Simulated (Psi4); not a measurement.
# Energy and gradient calculation of AlNH2F (charge +1)

- system: AlNH2F, charge +1
- method: CAM-B3LYP/def2-TZVP, RKS (Psi4 1.11)

The geometry is that of the parent species in another charge or spin state. The geometry comes from this level: PBE0-D4/def2-TZVP.

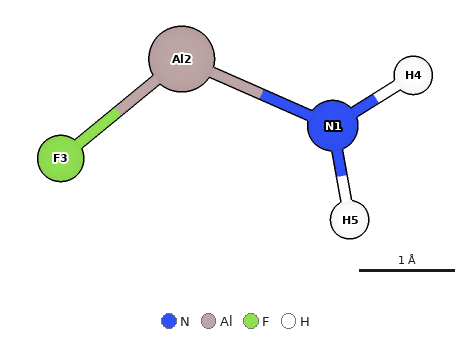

The structure as given in the input (ball-and-stick view, seen at a tilt; atoms are numbered from 1 in the order of the input). Sticks mark near contacts. Bond lengths as drawn: Al–F 1.66 Å, Al–N 1.77 Å and H–N 1.01 Å.

The input (calc.inp)
```
memory 1600 mb

molecule {
  1 1
  N     -0.384700     0.499000    -0.263800
  Al     0.632000    -0.282800     0.949500
  F      1.228700    -1.786800     0.590000
  H     -0.804300     1.408300    -0.162700
  H     -0.621700     0.088600    -1.154400
  units angstrom
  symmetry c1
}

set {
  basis def2-TZVP
  reference rks
  puream true
  e_convergence 1e-09
  d_convergence 1e-08
  scf_type pk
  dft_radial_points 99
  dft_spherical_points 590
}

energy_value, wavefunction = gradient('cam-b3lyp', return_wfn=True)
oeprop(wavefunction, 'WIBERG_LOWDIN_INDICES', 'DIPOLE', 'MAYER_INDICES', title='CAM-B3LYP')
```

Run as:
```bash
psi4 -n 1 calc.inp calc.out
```

Log
```
Psi4 1.11 release

gradient() will perform analytic gradient computation.

   => Loading Basis Set <=

    Name: DEF2-TZVP
    Role: ORBITAL
    Keyword: BASIS

         ---------------------------------------------------------
                                   SCF
                              RKS Reference
                        1 Threads,   1525 MiB Core
         ---------------------------------------------------------

  ==> Geometry <==

    Molecular point group: c1
    Full point group: C1

    Geometry (in Angstrom), charge = 1, multiplicity = 1:

       Center              X                  Y                   Z               Mass
    ------------   -----------------  -----------------  -----------------  -----------------
         N           -0.926187931057     1.032569202532    -0.776820901937    14.003074004430
         AL           0.090512068943     0.250769202532     0.436479098063    26.981538530000
         F            0.687212068943    -1.253230797468     0.076979098063    18.998403162730
         H           -1.345787931057     1.941869202532    -0.675720901937     1.007825032230
         H           -1.163187931057     0.622169202532    -1.667420901937     1.007825032230

  Running in c1 symmetry.

  Rotational constants: A =      1.23294  B =      0.21518  C =      0.18320 [cm^-1]
  Rotational constants: A =  36962.74372  B =   6450.85620  C =   5492.31911 [MHz]
  Nuclear repulsion =   91.986394529846010

  Charge       = 1
  Multiplicity = 1
  Electrons    = 30
  Nalpha       = 15
  Nbeta        = 15

  ==> Algorithm <==

  SCF Algorithm Type is PK.
  DIIS enabled.
  MOM disabled.
  Fractional occupation disabled.
  Guess Type is SAD.
  Energy threshold   = 1.00e-09
  Density threshold  = 1.00e-08
  Integral threshold = 1.00e-12

  ==> Primary Basis <==

  Basis Set: DEF2-TZVP
    Blend: DEF2-TZVP
    Number of shells: 43
    Number of basis functions: 111
    Number of Cartesian functions: 126
    Spherical Harmonics?: true
    Max angular momentum: 3

  ==> DFT Potential <==

   => LibXC <=

    Version 7.1.2

   => Composite Functional: CAM-B3LYP <=

    CAM-B3LYP Hyb-GGA Exchange-Correlation Functional

    Deriv               =              1
    GGA                 =           TRUE
    Meta                =          FALSE

    Exchange Hybrid     =           TRUE
    MP2 Hybrid          =          FALSE

   => Exchange Functionals <=

    0.3500         Becke 88 [omega = 0.3300]
    0.4600   Short-range recipe for B88 functional - erf [omega = 0.3300]

   => Exact (HF) Exchange <=

    0.4600            HF,LR [omega = 0.3300]
    0.1900               HF

   => Correlation Functionals <=

    0.1900   Vosko, Wilk & Nusair (VWN5)
    0.8100   Lee, Yang & Parr

   => LibXC Density Thresholds  <==

    XC_HYB_GGA_XC_CAM_B3LYP:  1.00E-14

   => Molecular Quadrature <=

    Radial Scheme          =       TREUTLER
    Pruning Scheme         =           NONE
    Nuclear Scheme         =       TREUTLER

    Blocking Scheme        =         OCTREE
    BS radius alpha        =              1
    Pruning alpha          =              1
    Radial Points          =             99
    Spherical Points       =            590
    Total Points           =         280330
    Total Blocks           =           2082
    Max Points             =            256
    Max Functions          =            109
    Weights Tolerance      =       1.00E-15

  ==> Integral Setup <==

  Using in-core PK algorithm.
   Calculation information:
      Number of atoms:                   5
      Number of AO shells:              43
      Number of primitives:             79
      Number of atomic orbitals:       126
      Number of basis functions:       111

      Integral cutoff                 1.00e-12
      Number of threads:                 1

  Performing in-core PK
  Using 57967308 doubles for integral storage.
  We computed 397107 shell quartets total.
  Whereas there are 447931 unique shell quartets.

  Computing range-separated integrals for PK
  We computed 397107 wK shell quartets total.
  Whereas there are 447931 wK unique shell quartets.

  ==> DiskJK: Disk-Based J/K Matrices <==

    J tasked:                  Yes
    K tasked:                  Yes
    wK tasked:                 Yes
    Omega:               3.300E-01
    Memory [MiB]:             1029
    Schwarz Cutoff:          1E-12

  Cached 14.3% of DFT collocation blocks in 0.096 [GiB].

  Minimum eigenvalue in the overlap matrix is 4.6908117159E-03.
  Reciprocal condition number of the overlap matrix is 7.6063877868E-04.
    Using symmetric orthogonalization.

  ==> Pre-Iterations <==

  SCF Guess: Superposition of Atomic Densities via on-the-fly atomic UHF (no occupation information).

   -------------------------
    Irrep   Nso     Nmo
   -------------------------
     A        111     111
   -------------------------
    Total     111     111
   -------------------------

  ==> Iterations <==

                        Total Energy        Delta E     RMS |[F,P]|

   @RKS iter SAD:  -397.48198911490266   -3.97482e+02   0.00000e+00
   @RKS iter   1:  -397.68605026303072   -2.04061e-01   8.34528e-03 ADIIS/DIIS
   @RKS iter   2:  -396.47713500620102    1.20892e+00   1.32990e-02 ADIIS/DIIS
   @RKS iter   3:  -397.97158216188859   -1.49445e+00   2.61422e-03 ADIIS/DIIS
   @RKS iter   4:  -398.01110376626610   -3.95216e-02   1.45039e-03 ADIIS/DIIS
   @RKS iter   5:  -398.01953764977833   -8.43388e-03   4.38890e-04 ADIIS/DIIS
   @RKS iter   6:  -398.02046944405470   -9.31794e-04   1.87565e-04 ADIIS/DIIS
   @RKS iter   7:  -398.02064618623808   -1.76742e-04   4.30046e-05 DIIS
   @RKS iter   8:  -398.02065843856042   -1.22523e-05   7.18266e-06 DIIS
   @RKS iter   9:  -398.02065896719193   -5.28632e-07   1.19011e-06 DIIS
   @RKS iter  10:  -398.02065900268661   -3.54947e-08   5.13096e-07 DIIS
   @RKS iter  11:  -398.02065900610978   -3.42317e-09   9.31259e-08 DIIS
   @RKS iter  12:  -398.02065900622318   -1.13403e-10   1.36877e-08 DIIS
   @RKS iter  13:  -398.02065900622875   -5.57066e-12   2.50047e-09 DIIS
  Energy and wave function converged.

  ==> Post-Iterations <==

   Electrons on quadrature grid:
      Ntotal   =   30.0000004581 ; deviation = 4.581e-07

    Orbital Energies [Eh]
    ---------------------

    Doubly Occupied:

       1A    -56.445333     2A    -24.958933     3A    -14.604932
       4A     -4.548065     5A     -3.102405     6A     -3.102337
       7A     -3.095355     8A     -1.455221     9A     -1.139171
      10A     -0.777105    11A     -0.773040    12A     -0.720158
      13A     -0.709187    14A     -0.701262    15A     -0.564506

    Virtual:

      16A     -0.361775    17A     -0.207845    18A     -0.150355
      19A     -0.128106    20A     -0.059712    21A     -0.039950
      22A     -0.017243    23A      0.015295    24A      0.033671
      25A      0.034309    26A      0.041410    27A      0.052523
      28A      0.064437    29A      0.162515    30A      0.221140
      31A      0.243489    32A      0.261575    33A      0.347714
      34A      0.360849    35A      0.386687    36A      0.409923
      37A      0.448521    38A      0.484842    39A      0.499879
      40A      0.516142    41A      0.519155    42A      0.551283
      43A      0.554650    44A      0.591233    45A      0.617236
      46A      0.647095    47A      0.650971    48A      0.687986
      49A      0.800059    50A      0.812797    51A      0.906387
      52A      0.909383    53A      0.943575    54A      1.154293
      55A      1.254030    56A      1.267021    57A      1.393114
      58A      1.569449    59A      1.627259    60A      1.681889
      61A      1.733499    62A      1.772489    63A      1.834959
      64A      1.853218    65A      1.922006    66A      1.956636
      67A      2.077578    68A      2.131073    69A      2.210042
      70A      2.221521    71A      2.282395    72A      2.392611
      73A      2.431878    74A      2.500985    75A      2.656255
      76A      2.973052    77A      3.105657    78A      3.113500
      79A      3.196465    80A      3.465985    81A      3.779663
      82A      3.784442    83A      3.956893    84A      4.115938
      85A      4.124884    86A      4.251059    87A      4.462844
      88A      4.616271    89A      4.623413    90A      4.836791
      91A      4.850275    92A      5.163229    93A      5.533866
      94A      6.715870    95A      6.724554    96A      6.731176
      97A      6.735452    98A      6.736860    99A      6.739459
     100A      6.742408   101A      7.252914   102A      8.165138
     103A      8.181864   104A      8.353184   105A      8.391438
     106A      8.490157   107A      8.880787   108A      9.096790
     109A      9.471569   110A     31.471488   111A     56.558967

    Final Occupation by Irrep:
              A
    DOCC [    15 ]
    NA   [    15 ]
    NB   [    15 ]

  @RKS Final Energy:  -398.02065900622875

   => Energetics <=

    Nuclear Repulsion Energy =             91.9863945298460095
    One-Electron Energy =                -727.7245378334637280
    Two-Electron Energy =                 265.1334757883490738
    DFT Exchange-Correlation Energy =     -27.4159914909601454
    Empirical Dispersion Energy =           0.0000000000000000
    VV10 Nonlocal Energy =                  0.0000000000000000
    Total Energy =                       -398.0206590062287546

Computation Completed

Properties will be evaluated at   0.000000,   0.000000,   0.000000 [a0]

Properties computed using the SCF density matrix

 Multipole Moments:

 ------------------------------------------------------------------------------------
     Multipole            Electronic (a.u.)      Nuclear  (a.u.)        Total (a.u.)
 ------------------------------------------------------------------------------------

 L = 1.  Multiply by 2.5417464519 to convert [e a0] to [Debye]
 Dipole X            :          2.7986742           -3.0816253           -0.2829511
 Dipole Y            :         -1.6021808            3.3503810            1.7482002
 Dipole Z            :          3.9035710           -2.6717854            1.2317856
 Magnitude           :                                                    2.1572114

 ------------------------------------------------------------------------------------

	total time  =         14 seconds =       0.23 minutes

         ------------------------------------------------------------
                                   SCF GRAD
         ------------------------------------------------------------

  ==> Geometry <==

    Molecular point group: c1
    Full point group: C1

    Geometry (in Angstrom), charge = 1, multiplicity = 1:

       Center              X                  Y                   Z               Mass
    ------------   -----------------  -----------------  -----------------  -----------------
         N           -0.926187931057     1.032569202532    -0.776820901937    14.003074004430
         AL           0.090512068943     0.250769202532     0.436479098063    26.981538530000
         F            0.687212068943    -1.253230797468     0.076979098063    18.998403162730
         H           -1.345787931057     1.941869202532    -0.675720901937     1.007825032230
         H           -1.163187931057     0.622169202532    -1.667420901937     1.007825032230

  Nuclear repulsion =   91.986394529846010

  ==> Basis Set <==

  Basis Set: DEF2-TZVP
    Blend: DEF2-TZVP
    Number of shells: 43
    Number of basis functions: 111
    Number of Cartesian functions: 126
    Spherical Harmonics?: true
    Max angular momentum: 3

  ==> DirectJKGrad: Integral-Direct SCF Gradients <==

    Gradient:                    1
    J tasked:                  Yes
    K tasked:                  Yes
    wK tasked:                 Yes
    Omega:               3.300E-01
    Integrals threads:           1
    Schwarz Cutoff:          1E-12

  ==> DFT Potential <==

   => LibXC <=

    Version 7.1.2

   => Composite Functional: CAM-B3LYP <=

    CAM-B3LYP Hyb-GGA Exchange-Correlation Functional

    Deriv               =              1
    GGA                 =           TRUE
    Meta                =          FALSE

    Exchange Hybrid     =           TRUE
    MP2 Hybrid          =          FALSE

   => Exchange Functionals <=

    0.3500         Becke 88 [omega = 0.3300]
    0.4600   Short-range recipe for B88 functional - erf [omega = 0.3300]

   => Exact (HF) Exchange <=

    0.4600            HF,LR [omega = 0.3300]
    0.1900               HF

   => Correlation Functionals <=

    0.1900   Vosko, Wilk & Nusair (VWN5)
    0.8100   Lee, Yang & Parr

   => LibXC Density Thresholds  <==

    XC_HYB_GGA_XC_CAM_B3LYP:  1.00E-14

   => Molecular Quadrature <=

    Radial Scheme          =       TREUTLER
    Pruning Scheme         =           NONE
    Nuclear Scheme         =       TREUTLER

    Blocking Scheme        =         OCTREE
    BS radius alpha        =              1
    Pruning alpha          =              1
    Radial Points          =             99
    Spherical Points       =            590
    Total Points           =         280330
    Total Blocks           =           2082
    Max Points             =            256
    Max Functions          =            109
    Weights Tolerance      =       1.00E-15

  -Total Gradient:
     Atom            X                  Y                   Z
    ------   -----------------  -----------------  -----------------
       1       -0.013929589340    -0.010583401190    -0.038465257829
       2        0.013418840887     0.035343586535     0.062830853081
       3        0.003394780122    -0.031055670063    -0.025111430712
       4        0.001442785606    -0.003030077544    -0.000243937343
       5       -0.004285058881     0.009311816461     0.001058466915

	total time  =         10 seconds =       0.17 minutes

Properties will be evaluated at   0.000000,   0.000000,   0.000000 [a0]

Properties computed using the CAM-B3LYP density matrix

 Multipole Moments:

 ------------------------------------------------------------------------------------
     Multipole            Electronic (a.u.)      Nuclear  (a.u.)        Total (a.u.)
 ------------------------------------------------------------------------------------

 L = 1.  Multiply by 2.5417464519 to convert [e a0] to [Debye]
 Dipole X            :          2.7986742           -3.0816253           -0.2829511
 Dipole Y            :         -1.6021808            3.3503810            1.7482002
 Dipole Z            :          3.9035710           -2.6717854            1.2317856
 Magnitude           :                                                    2.1572114

 ------------------------------------------------------------------------------------

  Mayer Bond Indices:

  Irrep: 1 Size: 5 x 5

                 1                   2                   3                   4                   5

    1     0.00000000000000     1.46371678302939     0.01615584586618     0.89309625501020     0.86829389162897
    2     1.46371678302939     0.00000000000000     1.28360811660208     0.02004939007533     0.03802676207171
    3     0.01615584586618     1.28360811660208     0.00000000000000     0.00145080391070     0.00074038736293
    4     0.89309625501020     0.02004939007533     0.00145080391070     0.00000000000000     0.00501437272018
    5     0.86829389162897     0.03802676207171     0.00074038736293     0.00501437272018     0.00000000000000

  Atomic Valences:

 #  #
 Irrep: 1
      1:    3.241262775534743
      2:    2.805401051778512
      3:    1.301955153741892
      4:    0.919610821716419
      5:    0.912075413783793

  Wiberg Bond Indices using Orthogonal Lowdin Orbitals:

  Irrep: 1 Size: 5 x 5

                 1                   2                   3                   4                   5

    1     0.00000000000000     1.72231622758899     0.05056529157196     0.92722634107786     0.90180359823639
    2     1.72231622758899     0.00000000000000     1.80604306968891     0.11472568152168     0.12717468379584
    3     0.05056529157196     1.80604306968891     0.00000000000000     0.00319099452858     0.00276177301384
    4     0.92722634107786     0.11472568152168     0.00319099452858     0.00000000000000     0.03447553571258
    5     0.90180359823639     0.12717468379584     0.00276177301384     0.03447553571258     0.00000000000000

  Atomic Valences:

 #  #
 Irrep: 1
      1:    3.601911458475205
      2:    3.770259662595421
      3:    1.862561128803298
      4:    1.079618552840708
      5:    1.066215590758667

    Psi4 run time: 0:00:24.36
```

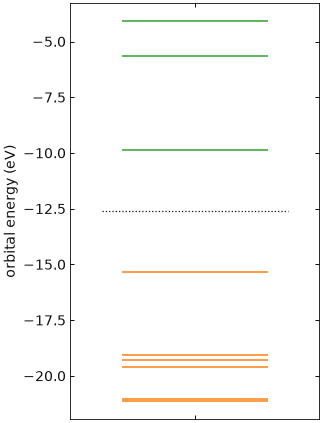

Orbital energies near the frontier; the dotted line parts filled from empty levels, and levels within 0.02 eV of each other stand side by side. Highest filled −15.36 eV, lowest empty −9.84 eV, 5.52 eV apart.

Results in brief

```csv
quantity,value
outcome,converged
total energy,−398.020659 hartree
basis functions,111
largest force,3.771 eV/Å
HOMO,−15.36 eV
LUMO,−9.84 eV
hardware,"1 thread of Intel Xeon Gold (Sapphire Rapids), 64 GiB of memory available, shared host"
wall time,25 s
peak memory,0.77 GiB
```
